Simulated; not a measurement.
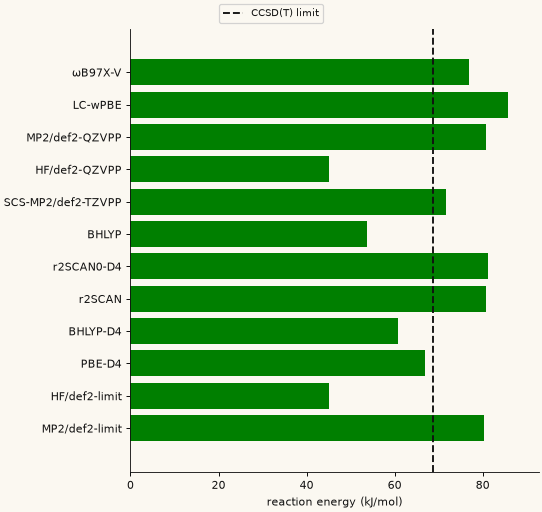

Electronic reaction energy of BGeH₄F ([BH2][GeH2][F]) → BH₂F (BF) + GeH₂ ([GeH2]) [singlet] (SMILES in brackets) at several levels (functionals in def2-TZVPP unless a basis is named), isolated molecules at PBE0-D4 triple-zeta geometries, minima by their frequencies, no zero-point or thermal terms. The line is frozen-core CCSD(T) at the basis limit (MP2 extrapolated from triple and quadruple zeta, plus CCSD(T) less MP2 in a smaller set). No dispersion term is added to LC-wPBE, BHLYP and r2SCAN. The distance of MP2/def2-QZVPP and SCS-MP2/def2-TZVPP to the limit includes basis error.

> Which level comes closest to the line (CCSD(T) limit), and which misses most?

Closest PBE-D4 (66.8 kJ/mol), against 68.7 kJ/mol; farthest HF/def2-QZVPP (45.1 kJ/mol).

> Give the values.

```
             level  kJ/mol  less CCSD(T) limit
           ωB97X-V    76.9                 8.3
           LC-wPBE    85.8                17.1
    MP2/def2-QZVPP    80.9                12.2
     HF/def2-QZVPP    45.1               −23.6
SCS-MP2/def2-TZVPP    71.8                 3.1
             BHLYP    53.8               −14.9
        r2SCAN0-D4    81.3                12.6
            r2SCAN    80.8                12.1
          BHLYP-D4    60.7                −8.0
            PBE-D4    66.8                −1.8
     HF/def2-limit    45.1               −23.6
    MP2/def2-limit    80.2                11.5
     CCSD(T) limit    68.7                 0.0
```

Note: no scalar relativity up to krypton; outer-core shells are correlated without core-valence functions, which makes the correlated values less sure.
